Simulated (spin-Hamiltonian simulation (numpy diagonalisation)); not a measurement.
# EPR of Cr³⁺ as the crystal turns

Each point is a computed resonance of Cr³⁺ at 94 GHz for one direction of the field in the xy plane; larger points absorb more strongly. Spin S = 3/2; g = 1.9833, 1.9850 and 1.9820 along x, y and z; D = 410 MHz; E = 41.0 MHz. Nuclei are left out.

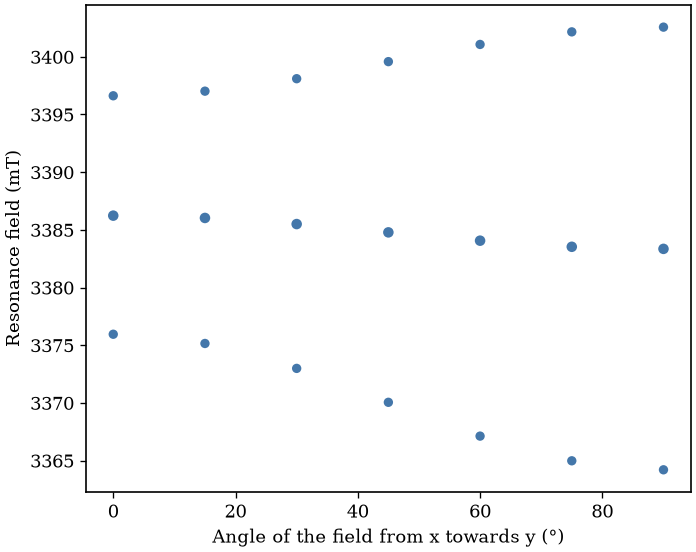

A spin of 3/2 has three allowed transitions in a strong field. With the field along x the lines run from 3375.9 to 3396.6 mT.
